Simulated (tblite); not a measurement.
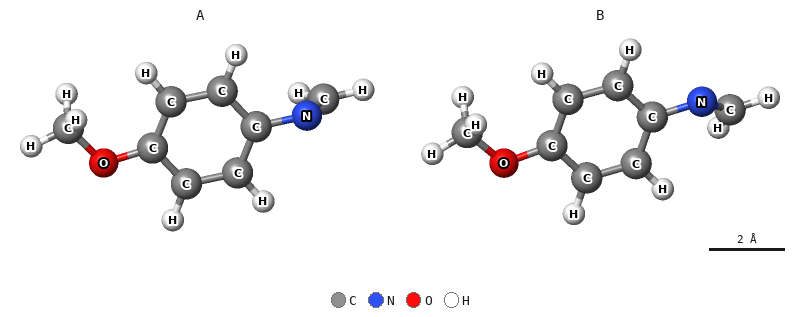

Two geometries of C₈H₉NO, drawn at one scale. One is the start of a relaxation, the other its converged end. The picture is a ball-and-stick view, seen at a tilt.

The calculation used tblite, GFN2-xTB geometry optimisation, gas phase. 

Question: Which geometry has the lower energy?

Answer: Structure B is the relaxed one. After 93 geometry steps the energy has fallen by 20.4 kJ/mol. The largest move after the best rigid fit is that of an H atom, 1.05 Å. By element the largest moves are H 1.05 Å, N 0.41 Å, C 0.34 Å, O 0.05 Å. Near-neighbour distances that change, for instance: C–N 1.289 → 1.256 Å, C–C 1.397 → 1.376 Å, C–H 1.110 → 1.094 Å, C–O 1.421 → 1.406 Å. Bond angles that change, for instance: C–N–C 117.0° → 123.2°, N–C–H 122.4° → 125.0°, H–C–H 111.6° → 109.3°. Groups turn about C–N by about 45°.

Time and hardware: the GFN2-xTB geometry optimisation behind this (19 atoms in its input) took 0.52 s of wall time on one thread of Arm Neoverse V2, with a peak memory of 0.18 GiB. The host was shared, so the time is rough.
